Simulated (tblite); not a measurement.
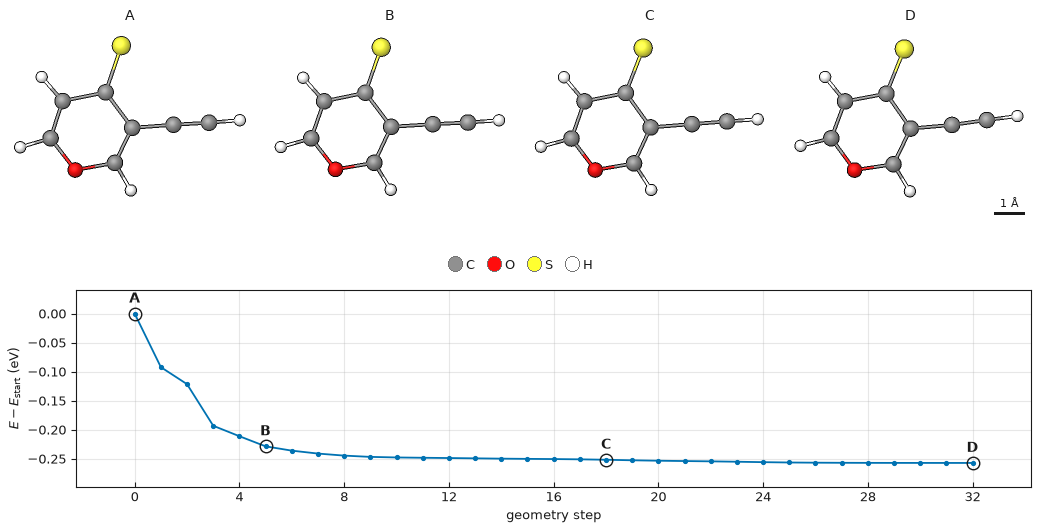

Frames of a relaxation of C7H4OS, marked on the history of the run. Style: ball-and-stick. Shown face on.

These are results of GFN2-xTB geometry optimisation, gas phase in tblite 0.8.0, not measurements. 

**What happens along the run?**

An H atom moves most after the best rigid fit: 0.16 Å. Largest moves by element: H 0.16 Å, S 0.15 Å, C 0.12 Å, O 0.03 Å. Among the contacts that change: C–C 1.500 → 1.435 Å, C–C 1.513 → 1.452 Å, C–S 1.684 → 1.648 Å, C–O 1.375 → 1.342 Å. Bond angles that change, for instance: O–C–H 109.6° → 112.6°, C–C–C 122.3° → 119.7°, C–C–S 120.1° → 122.4°. After 32 geometry steps the energy has fallen by 0.257 eV. From step 0 to 5: an H atom moves most (0.06 Å), energy −0.229 eV. From step 5 to 18: the S atom moves most (0.07 Å), energy −0.023 eV. From step 18 to 32: an H atom moves most (0.11 Å), energy −0.005 eV.

The GFN2-xTB geometry optimisation behind this (13 atoms in its input) took 0.33 s of wall time on one thread of Arm Neoverse N1, with a peak memory of 0.18 GiB. The host was shared, so the time is rough.
